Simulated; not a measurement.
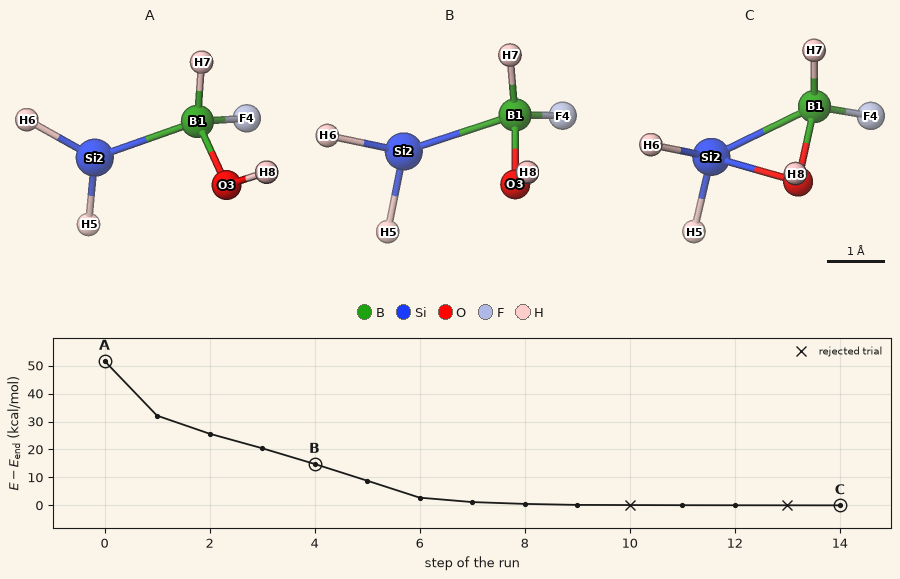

Frames of a relaxation of BSiH₄OF, marked on the history of the run. Style: ball-and-stick. Shown at a tilt.

Theory: RKS PBE-D4/def2-SVP. Set-up: force threshold 0.03 eV/Å; at most 250 steps.

Q: What happens along the run?

A: The largest move after the best rigid fit is that of H8, 1.27 Å. By element the largest moves are H 1.27 Å, O 0.74 Å, B 0.49 Å, F 0.43 Å, Si 0.31 Å. Some distances before and after: Si2–O3 2.903 → 1.900 Å, Si2–H5 1.420 → 1.508 Å, B1–F4 1.440 → 1.354 Å, B1–H7 1.150 → 1.222 Å. Bond angles that change, for instance: Si2–B1–O3 104.9° → 61.7°, F4–B1–H7 104.5° → 119.7°, Si2–B1–F4 109.1° → 122.0°. Among other motions, torsion angles change about B1–O3 by about 40°. The energy falls by 51.7 kcal/mol in 12 accepted moves (14 points after the start). Largest force component: 4.1 eV/Å at the start, 0.018 eV/Å at the end. The line search rejected the trial steps at points 10, 13 of the run, counted from 0. Cost: 22 s on 2 threads of Arm Neoverse V1 (shared host). From step 0 to 4: H8 moves most (0.70 Å), energy −36.9 kcal/mol. From step 4 to 14: H atoms move most (0.60 Å), energy −14.8 kcal/mol.

```csv
step,"E − E(0), kcal/mol","largest force component, eV/Å",note
0,0.00,4.0560,
1,-19.59,1.7659,
2,-26.06,1.1067,
3,-31.25,1.1422,
4,-36.88,0.6164,
5,-42.86,0.4842,
6,-48.94,0.5807,
7,-50.52,0.8342,
8,-51.18,0.5715,
9,-51.54,0.1177,
10,-51.51,0.5013,rejected
11,-51.64,0.0576,
12,-51.66,0.0913,
13,-51.65,0.1627,rejected
14,-51.70,0.0184,
```
